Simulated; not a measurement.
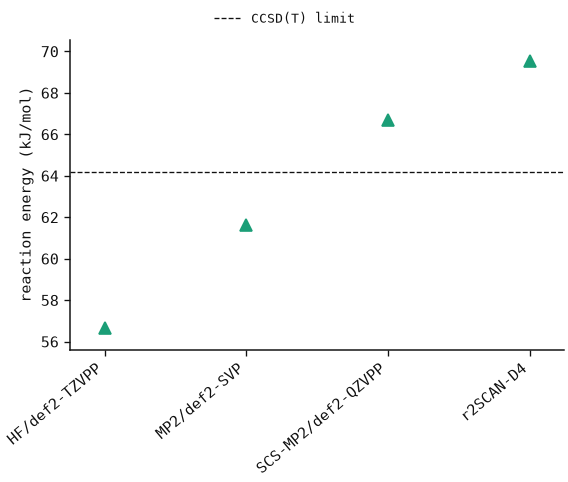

Electronic reaction energy of GeSiH₅OCl ([SiH3][O][GeH2][Cl]) + H₂ ([H][H]) → GeSiH₆O ([SiH3][O][GeH3]) + HCl (Cl) (SMILES in brackets) at several levels (functionals in def2-TZVPP unless a basis is named), isolated molecules at PBE0-D4 triple-zeta geometries, minima by their frequencies, no zero-point or thermal terms. The line is frozen-core CCSD(T) at the basis limit (MP2 extrapolated from triple and quadruple zeta, plus CCSD(T) less MP2 in a smaller set). The distance of MP2/def2-SVP and SCS-MP2/def2-QZVPP to the limit includes basis error.

### What range do the values span, the line included?

From 56.6 kJ/mol (HF/def2-TZVPP) to 69.5 kJ/mol (r2SCAN-D4).

### What do zero-point energy and temperature add?

Zero-point change 6.4 kJ/mol; at 298.15 K and 1 bar the CCSD(T) limit plus thermal terms gives an enthalpy of reaction of 68.4 and a free energy of 59.7 kJ/mol (harmonic PBE0-D4 modes, ideal gas).

Note: no scalar relativity up to krypton; outer-core shells are correlated without core-valence functions, which makes the correlated values less sure; one conformer of each flexible molecule.
